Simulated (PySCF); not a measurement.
## Electronic structure of C₄H₄O₂Si in real space

```xyz
11

O     3.2312   -0.1225   -0.3206
C     2.0445   -0.0564   -0.2001
C     0.8985   -0.9968   -0.2696
C    -0.0404   -0.0484   -0.0080
Si   -1.9151   -0.0002    0.1729
C     0.9895    1.0361    0.0986
O     0.9720    2.2087    0.3175
H     0.8358   -2.0533   -0.4590
H    -2.4180   -1.3572   -0.0351
H    -2.4062    0.9193   -0.8502
H    -2.1864    0.4733    1.5277
```

Geometry: GFN2-xTB.

Computed with PySCF, PBE0/pcSseg-1, SCF density, gas phase, non-relativistic.

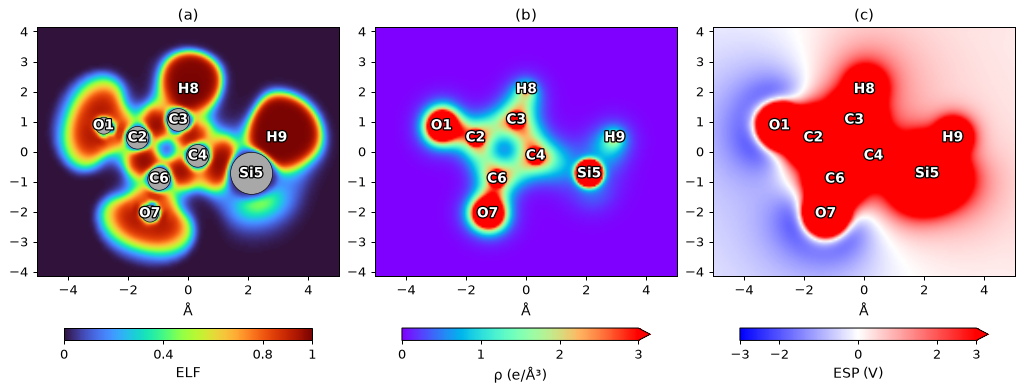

Figure 1. (a) electron localisation function; (b) electron density; (c) electrostatic potential on the plane of atoms C2, C6 and O7. Grey discs cover the atomic cores in the ELF map.

> Interpret the plot.

- The plane passes through O, C, Si and H nuclei.
- C–O (1.19 Å): ρ is about 3.4 e/Å³ halfway; the ELF peaks at about 0.85 between the atoms; a short, multiple covalent bond.
- C–C (1.36 Å): the density is about 2.2 e/Å³ at the midpoint; the ELF peaks at about 0.90 between the atoms, as expected for a covalent bond.
- C–Si (1.88 Å): ρ at the midpoint is about 0.92 e/Å³; the ELF peaks at about 1 between the atoms, as expected for a covalent bond.
- C–H (1.08 Å): ρ at the midpoint is about 2.1 e/Å³; the ELF climbs to about 1 towards the hydrogen, as it does in any bond to H: an ordinary covalent bond to hydrogen.
- C–C (1.48 Å): the density is about 1.8 e/Å³ at the midpoint; the ELF peaks at about 0.95 between the atoms: localised, covalent bonding.
- The ELF also peaks beside O7 and O1, away from the bonds: lone-pair regions.
- In this plane, outside the dense part of the molecule, the potential is most negative (−1.8 V) near O1.

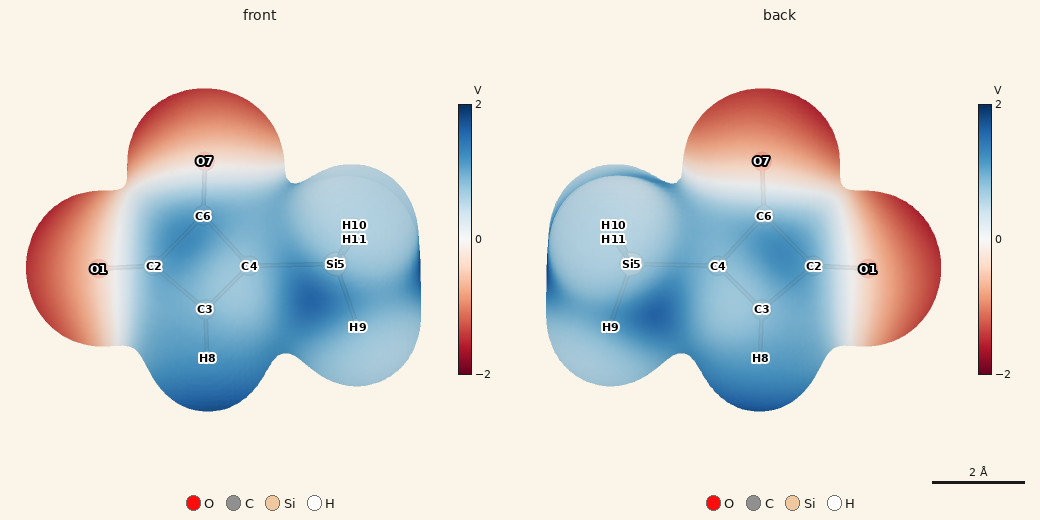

Figure 2. The electrostatic potential painted on the density surface at 0.002 e/bohr³, seen from the front and from behind; the colour scale runs from red (negative) to blue (positive).

> Which sites attract a positive test charge, and which a negative one?

A positive charge is drawn to the negative regions and a negative charge to the positive ones. The most negative region (about −1.5 V, or −35 kcal/mol for a unit charge) lies over O1 and O7, the most positive (about +1.8 V, or +42 kcal/mol for a unit charge) over Si5 and H8.

> What dipole moment does the calculation give?

Its dipole moment is 4.78 D.

The PBE0/pcSseg-1 NMR shielding run behind this (11 atoms in its input) took 14 s (wall time) on one thread of AMD EPYC 9R45, with a peak memory of 0.7 GiB. The host was shared with other jobs, which can slow a run.
